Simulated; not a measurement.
GaH3ClO2F: nudged elastic band

GaH3ClO2F, computed with RKS PBE0/def2-SVP.

It belongs to a series of runs on one base structure; here: band between the two ends. Figures and captions count atoms from 1; the log counts them from 0 in places.

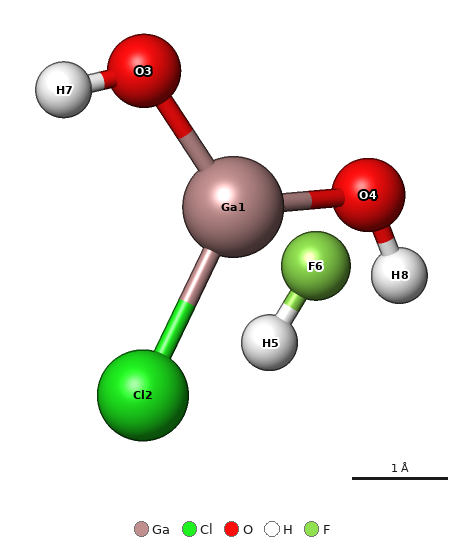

The structure as given in the input (ball-and-stick view, seen at a tilt; atoms are numbered from 1 in the order of the input). Sticks mark near contacts. Bond lengths as drawn: Cl–Ga 2.21 Å, F–H 0.95 Å, Ga–O 1.77 Å and H–O 0.96 Å.

Input:
```yaml
crystal:
  periodic: [false, false, false]
  atoms:
    - { symbol: Ga, position_ang: [-0.415642, 0.106032, 0.139078] }
    - { symbol: Cl, position_ang: [0.894867, 1.707015, -0.643986] }
    - { symbol: O, position_ang: [-1.628495, -0.584548, -0.943463] }
    - { symbol: O, position_ang: [-0.551208, -0.081307, 1.890149] }
    - { symbol: H, position_ang: [1.812144, -0.277544, -0.639845] }
    - { symbol: F, position_ang: [1.398633, -1.074984, -0.339849] }
    - { symbol: H, position_ang: [-1.562219, -0.273005, -1.851632] }
    - { symbol: H, position_ang: [0.051819, 0.478242, 2.38965] }
basis:
  gaussian: { orbitals: def2-SVP }
hamiltonian:
  xc: pbe0
neb:
  order_check: false
  images: 7
  f_tol: 0.03
  max_iterations: 60
  final_atoms:
    - { symbol: Ga, position_ang: [-0.4172054, -0.2298385, 0.19948019] }
    - { symbol: Cl, position_ang: [1.31492417, 1.62516064, -0.78745136] }
    - { symbol: O, position_ang: [-1.74031799, -0.29733126, -0.96499343] }
    - { symbol: O, position_ang: [-0.65470463, 0.20800749, 1.89156427] }
    - { symbol: H, position_ang: [1.75256049, 0.37944171, -0.73489335] }
    - { symbol: F, position_ang: [1.09573459, -1.1210819, -0.21756452] }
    - { symbol: H, position_ang: [-1.4844122, -0.66035589, -1.81903212] }
    - { symbol: H, position_ang: [0.13331998, 0.09589871, 2.43299231] }
  initial_path:
    images:
      - { positions_ang: [[-0.415642, 0.106032, 0.139078], [0.894867, 1.707015, -0.643986], [-1.628495, -0.584548, -0.943463], [-0.551208, -0.081307, 1.890149], [1.812144, -0.277544, -0.639845], [1.398633, -1.074984, -0.339849], [-1.562219, -0.273005, -1.851632], [0.051819, 0.478242, 2.38965]] }
      - { positions_ang: [[-0.42256404, 0.07313513, 0.14782811], [0.98386025, 1.70910547, -0.68123541], [-1.65381137, -0.55077746, -0.93074732], [-0.58355394, -0.04740514, 1.88804988], [1.79298369, -0.19877568, -0.64849942], [1.38920001, -1.0670363, -0.33369859], [-1.56228857, -0.33298225, -1.84715752], [0.05607296, 0.41463724, 2.40556226]] }
      - { positions_ang: [[-0.42948608, 0.04023825, 0.15657823], [1.0728535, 1.71119593, -0.71848482], [-1.67912774, -0.51700691, -0.91803165], [-0.61589989, -0.01350329, 1.88595076], [1.77382339, -0.12000736, -0.65715383], [1.37976703, -1.05908861, -0.32754817], [-1.56235814, -0.3929595, -1.84268304], [0.06032693, 0.35103248, 2.42147453]] }
      - { positions_ang: [[-0.43640811, 0.00734138, 0.16532834], [1.16184674, 1.7132864, -0.75573423], [-1.7044441, -0.48323637, -0.90531597], [-0.64824583, 0.02039857, 1.88385164], [1.75466308, -0.04123904, -0.66580825], [1.37033404, -1.05114091, -0.32139776], [-1.56242771, -0.45293675, -1.83820856], [0.06458089, 0.28742772, 2.43738679]] }
      - { positions_ang: [[-0.44333015, -0.02555549, 0.17407846], [1.25083999, 1.71537687, -0.79298364], [-1.72976047, -0.44946583, -0.89260029], [-0.68059178, 0.05430042, 1.88175252], [1.73550277, 0.03752929, -0.67446267], [1.36090106, -1.04319322, -0.31524735], [-1.56249728, -0.512914, -1.83373409], [0.06883486, 0.22382296, 2.45329906]] }
      - { positions_ang: [[-0.43679896, -0.07662625, 0.18042889], [1.26686104, 1.69282281, -0.79160057], [-1.73239985, -0.41143218, -0.91069858], [-0.67411999, 0.09272719, 1.88420546], [1.7397672, 0.12300739, -0.68957034], [1.29460944, -1.06266539, -0.29082664], [-1.54297601, -0.54977447, -1.83005859], [0.08495614, 0.1918419, 2.44822237]] }
      - { positions_ang: [[-0.43026778, -0.127697, 0.18677932], [1.28288208, 1.67026875, -0.7902175], [-1.73503923, -0.37339854, -0.92879686], [-0.66764821, 0.13115396, 1.8866584], [1.74403163, 0.2084855, -0.70467801], [1.22831782, -1.08213756, -0.26640593], [-1.52345474, -0.58663494, -1.8263831], [0.10107742, 0.15986084, 2.44314569]] }
      - { positions_ang: [[-0.42373659, -0.17876775, 0.19312976], [1.29890312, 1.6477147, -0.78883443], [-1.73767861, -0.3353649, -0.94689515], [-0.66117642, 0.16958073, 1.88911134], [1.74829606, 0.2939636, -0.71978568], [1.16202621, -1.10160973, -0.24198522], [-1.50393347, -0.62349542, -1.82270761], [0.1171987, 0.12787977, 2.438069]] }
      - { positions_ang: [[-0.4172054, -0.2298385, 0.19948019], [1.31492417, 1.62516064, -0.78745136], [-1.74031799, -0.29733126, -0.96499343], [-0.65470463, 0.20800749, 1.89156427], [1.75256049, 0.37944171, -0.73489335], [1.09573459, -1.1210819, -0.21756452], [-1.4844122, -0.66035589, -1.81903212], [0.13331998, 0.09589871, 2.43299231]] }
```

Machine: 2 threads of Intel Xeon @ 2.50GHz (Skylake/Cascade Lake), 16 GiB of memory available, shared host.

Launched with:
```bash
dft run input.yaml --threads 2 --pin off --max-ram 3072MiB --backend cpu --events-out ev --progress --plain --runs-dir out
```

Log:
```
Engine: dft, x86_64-unknown-linux-gnu
Functional definition: PBE0
  parameter a = 0.25
  parameter kappa = 0.804
  parameter beta = 0.06672455060314922
  exchange = (1 - a)*pbe_x(kappa = kappa, mu = beta*pi^2/3) + a*exact_x
  correlation = pbe_c(beta = beta)
1083 factors; integrals over basis functions are off by at most 3.0e-4 eV
mean field evaluation 1: about -71720.3231 eV, gradient 7.5e1 eV
mean field evaluation 2: about -71694.8009 eV, gradient 1.4e2 eV
mean field evaluation 4: about -71729.9130 eV, gradient 5.8e0 eV
mean field evaluation 8: about -71729.9741 eV, gradient 5.6e-2 eV
mean field evaluation 16: about -71729.9741 eV, gradient 2.8e-5 eV
mean field -71729.97406601 eV, -2636.0279266030 hartree, gradient 2.8e-5 eV, S^2 0.000000; 0 other end points of the search recorded, 0 dependent functions left out
the calculation of the forces begins
reference -71729.97409414 eV, -2636.0279276371 hartree; 38, 38 occupied and 69, 69 virtual orbitals, 1083 factors
1085 factors; integrals over basis functions are off by at most 1.3e-3 eV
mean field evaluation 32: about -71729.5450 eV, gradient 1.7e-5 eV
mean field -71729.54501025 eV, -2636.0121590948 hartree, gradient 1.7e-5 eV, S^2 0.000000; 0 other end points of the search recorded, 0 dependent functions left out
[... from here on the field's lines of each further geometry are left out, up to the last ...]
NEB iter   1: max|band force component| = 2.812e0 eV/Å  barrier→ = 0.8762 eV  barrier← = 0.4472 eV  Δτ_max = 0.2000 Å  (244 SCF iters)
NEB iter   2: max|band force component| = 1.180e0 eV/Å  barrier→ = 0.4873 eV  barrier← = 0.0583 eV  Δτ_max = 0.0884 Å  (206 SCF iters)
NEB iter   3: max|band force component| = 5.354e-1 eV/Å  barrier→ = 0.4678 eV  barrier← = 0.0387 eV  Δτ_max = 0.1492 Å  (207 SCF iters)
NEB iter   4: max|band force component| = 1.535e0 eV/Å  barrier→ = 0.4564 eV  barrier← = 0.0274 eV  Δτ_max = 0.0751 Å  (199 SCF iters)
NEB iter   5: max|band force component| = 1.849e-1 eV/Å  barrier→ = 0.4530 eV  barrier← = 0.0239 eV  CI = image 6  Δτ_max = 0.0236 Å  (206 SCF iters)
NEB iter   6: max|band force component| = 7.745e-2 eV/Å  barrier→ = 0.4536 eV  barrier← = 0.0245 eV  CI = image 6  Δτ_max = 0.0096 Å  (202 SCF iters)
NEB iter   7: max|band force component| = 7.997e-2 eV/Å  barrier→ = 0.4529 eV  barrier← = 0.0238 eV  CI = image 6  Δτ_max = 0.0048 Å  (195 SCF iters)
NEB iter   8: max|band force component| = 3.452e-2 eV/Å  barrier→ = 0.4527 eV  barrier← = 0.0236 eV  CI = image 6  Δτ_max = 0.0096 Å  (164 SCF iters)
the calculation of the forces begins
reference -71729.53717567 eV, -2636.0118711793 hartree; 38, 38 occupied and 69, 69 virtual orbitals, 1085 factors
1085 factors; integrals over basis functions are off by at most 1.1e-3 eV
mean field -71729.52155421 eV, -2636.0112971013 hartree, gradient 9.6e-6 eV, S^2 0.000000; 1 other end points of the search recorded, 0 dependent functions left out
the calculation of the forces begins
reference -71729.52158271 eV, -2636.0112981486 hartree; 38, 38 occupied and 69, 69 virtual orbitals, 1085 factors
NEB iter   9: max|band force component| = 2.005e-2 eV/Å  barrier→ = 0.4525 eV  barrier← = 0.0235 eV  CI = image 6  Δτ_max = 0.0000 Å  (377 SCF iters)
```

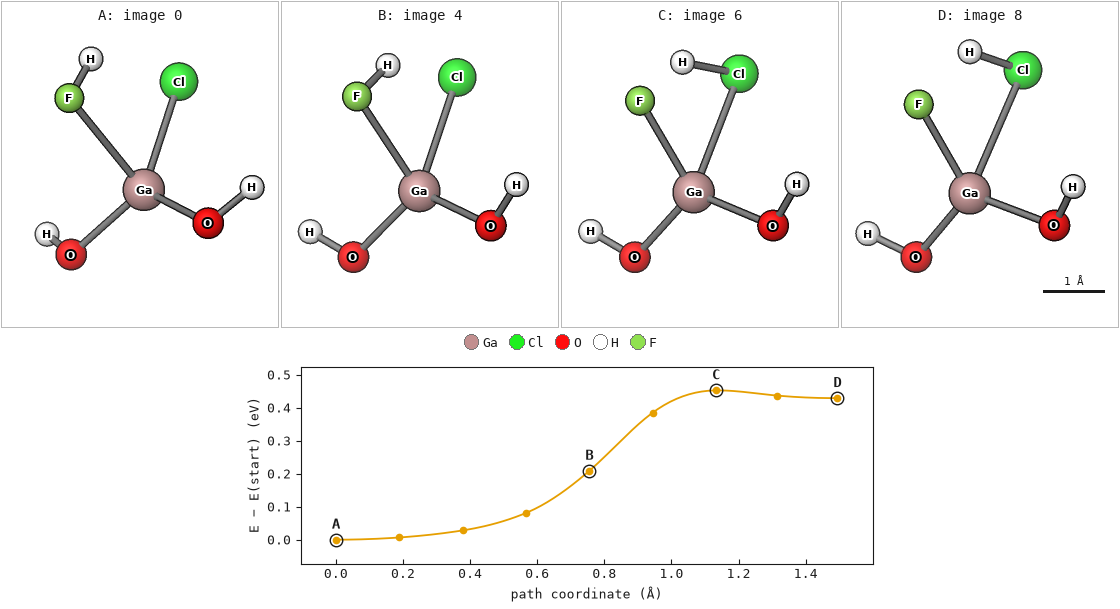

Images of the last band (counted from 0; ball-and-stick, seen at a tilt) above the energy along the path; the line is a cubic interpolation that uses the forces. The highest image is number 6, 0.453 eV above the start and 0.023 eV above the end (the climbing image); the end lies 0.429 eV above the start. The path is 1.49 Å long. The band converged in 9 iterations.

```
Total energy: -71729.52158271 eV, -2636.0112981486 hartree
Atom 0 at    -0.397946    -0.131758     0.174778 Å, force    -0.008142     0.006304     0.002700 eV/Å
Atom 1 at     1.234364     1.568778    -0.748838 Å, force    -0.000781    -0.000067     0.000469 eV/Å
Atom 2 at    -1.725872    -0.361501    -0.961012 Å, force    -0.002980    -0.000800    -0.001171 eV/Å
Atom 3 at    -0.637888     0.146239     1.898650 Å, force     0.001214    -0.000003     0.000870 eV/Å
Atom 4 at     1.613973     0.209000    -0.650818 Å, force    -0.002302    -0.006212     0.001948 eV/Å
Atom 5 at     1.184069    -1.028408    -0.266857 Å, force     0.006511     0.001920    -0.003390 eV/Å
Atom 6 at    -1.447480    -0.579222    -1.856206 Å, force     0.004717    -0.000412     0.000162 eV/Å
Atom 7 at     0.176680     0.176773     2.410405 Å, force     0.001763    -0.000731    -0.001588 eV/Å
Dipole moment:     0.408423    -0.019545    -0.152549 e Å
this run last wrote the band of iteration 9 to [file]
```

The last band as extended XYZ (Å, eV, eV/Å):
```
8
Properties=species:S:1:pos:R:3:forces:R:3 image=0 energy=-71729.97407
Ga   -0.4156    0.1060    0.1391    0.0101   0.0043  -0.0039
Cl    0.8949    1.7070   -0.6440   -0.0039  -0.0191   0.0047
O    -1.6285   -0.5845   -0.9435   -0.0097  -0.0025  -0.0091
O    -0.5512   -0.0813    1.8901   -0.0011   0.0017   0.0143
H     1.8121   -0.2775   -0.6398   -0.0042  -0.0094   0.0039
F     1.3986   -1.0750   -0.3398    0.0041   0.0226  -0.0067
H    -1.5622   -0.2730   -1.8516    0.0056   0.0025   0.0064
H     0.0518    0.4782    2.3897   -0.0008  -0.0003  -0.0096
8
Properties=species:S:1:pos:R:3:forces:R:3 image=1 energy=-71729.96738
Ga   -0.4314    0.1394    0.1386    0.0008  -0.0145   0.0021
Cl    0.9168    1.7085   -0.6551   -0.0154   0.0042   0.0055
O    -1.6598   -0.5374   -0.9344    0.0094  -0.0179  -0.0013
O    -0.5880   -0.0333    1.8891    0.0104  -0.0186   0.0008
H     1.7795   -0.2485   -0.6305    0.0157  -0.0187  -0.0028
F     1.3748   -1.0535   -0.3316    0.0081  -0.0084  -0.0021
H    -1.5076   -0.3633   -1.8683   -0.0139   0.0365  -0.0004
H     0.1156    0.3879    2.3923   -0.0150   0.0374  -0.0018
8
Properties=species:S:1:pos:R:3:forces:R:3 image=2 energy=-71729.94599
Ga   -0.4339    0.1627    0.1356   -0.0110   0.0175  -0.0008
Cl    0.9604    1.7003   -0.6691   -0.0561   0.0330   0.0158
O    -1.6841   -0.4825   -0.9308    0.0096  -0.0434   0.0107
O    -0.6143    0.0202    1.8859    0.0048  -0.0462   0.0004
H     1.7354   -0.2060   -0.6212    0.0603  -0.0695  -0.0114
F     1.3513   -1.0303   -0.3283    0.0159  -0.0311   0.0002
H    -1.4685   -0.4594   -1.8679   -0.0123   0.0694  -0.0088
H     0.1535    0.2949    2.3959   -0.0111   0.0704  -0.0061
8
Properties=species:S:1:pos:R:3:forces:R:3 image=3 energy=-71729.89307
Ga   -0.4231    0.1389    0.1360   -0.0192   0.1947  -0.0264
Cl    1.0305    1.6622   -0.6870   -0.1859   0.1154   0.0493
O    -1.7005   -0.4328   -0.9389    0.0082  -0.0743   0.0278
O    -0.6254    0.0689    1.8877   -0.0028  -0.0789  -0.0030
H     1.6687   -0.1308   -0.6110    0.1370  -0.2411  -0.0079
F     1.3264   -0.9979   -0.3260    0.0638  -0.0779  -0.0121
H    -1.4495   -0.5325   -1.8621    0.0029   0.0826  -0.0062
H     0.1728    0.2240    2.4015   -0.0040   0.0795  -0.0216
8
Properties=species:S:1:pos:R:3:forces:R:3 image=4 energy=-71729.76528
Ga   -0.4065    0.0559    0.1446   -0.0418   0.4794  -0.0698
Cl    1.1114    1.6142   -0.7089   -0.3372   0.1637   0.0989
O    -1.7124   -0.4020   -0.9495    0.0357  -0.0974   0.0370
O    -0.6305    0.1018    1.8940    0.0164  -0.1068  -0.0209
H     1.6136   -0.0318   -0.6078    0.0930  -0.5840   0.0687
F     1.2935   -0.9686   -0.3196    0.2269   0.0152  -0.0898
H    -1.4471   -0.5630   -1.8602    0.0065   0.0661  -0.0069
H     0.1779    0.1935    2.4076    0.0004   0.0637  -0.0172
8
Properties=species:S:1:pos:R:3:forces:R:3 image=5 energy=-71729.58895
Ga   -0.3981   -0.0425    0.1589   -0.0089   0.3713  -0.0633
Cl    1.1840    1.5799   -0.7307   -0.2034   0.0325   0.0714
O    -1.7203   -0.3796   -0.9568    0.0198  -0.0708   0.0169
O    -0.6344    0.1264    1.8974    0.0150  -0.0741  -0.0060
H     1.5955    0.0858   -0.6215   -0.0748  -0.5131   0.1197
F     1.2443   -0.9778   -0.2989    0.2379   0.1869  -0.1244
H    -1.4487   -0.5745   -1.8592    0.0088   0.0339  -0.0069
H     0.1776    0.1822    2.4108    0.0056   0.0334  -0.0075
8
Properties=species:S:1:pos:R:3:forces:R:3 image=6 energy=-71729.52155
Ga   -0.3979   -0.1318    0.1748   -0.0081   0.0063   0.0027
Cl    1.2344    1.5688   -0.7488   -0.0008  -0.0001   0.0005
O    -1.7259   -0.3615   -0.9610   -0.0030  -0.0008  -0.0012
O    -0.6379    0.1462    1.8986    0.0012   0.0000   0.0009
H     1.6140    0.2090   -0.6508   -0.0023  -0.0062   0.0019
F     1.1841   -1.0284   -0.2669    0.0065   0.0019  -0.0034
H    -1.4475   -0.5792   -1.8562    0.0047  -0.0004   0.0002
H     0.1767    0.1768    2.4104    0.0018  -0.0007  -0.0016
8
Properties=species:S:1:pos:R:3:forces:R:3 image=7 energy=-71729.53715
Ga   -0.4094   -0.2031    0.1917   -0.0130  -0.0397   0.0128
Cl    1.2744    1.5921   -0.7679    0.0213   0.0125  -0.0107
O    -1.7347   -0.3344   -0.9638   -0.0021   0.0132  -0.0009
O    -0.6456    0.1743    1.8979   -0.0022   0.0126  -0.0020
H     1.6722    0.3069   -0.6905    0.0311   0.0554  -0.0214
F     1.1306   -1.0861   -0.2365   -0.0273  -0.0289   0.0147
H    -1.4542   -0.6024   -1.8449   -0.0032  -0.0126   0.0044
H     0.1666    0.1526    2.4142   -0.0045  -0.0125   0.0029
8
Properties=species:S:1:pos:R:3:forces:R:3 image=8 energy=-71729.54501
Ga   -0.4172   -0.2298    0.1995    0.0066  -0.0016  -0.0012
Cl    1.3149    1.6252   -0.7875   -0.0018   0.0048  -0.0011
O    -1.7403   -0.2973   -0.9650   -0.0089   0.0016   0.0037
O    -0.6547    0.2080    1.8916   -0.0080   0.0024   0.0023
H     1.7526    0.3794   -0.7349   -0.0005  -0.0061   0.0030
F     1.0957   -1.1211   -0.2176    0.0004  -0.0003  -0.0017
H    -1.4844   -0.6604   -1.8190    0.0079   0.0003   0.0007
H     0.1333    0.0959    2.4330    0.0044  -0.0012  -0.0055
```

Summary:

| quantity | value |
| --- | --- |
| outcome | converged |
| highest image above the start | 0.453 eV |
| highest image above the end | 0.024 eV |
| wall time | 5 min (CPU time 9.8 min) |
| peak memory | 0.28 GiB |

Notes:

Whether the highest image is a saddle point, and of what order, was not checked.
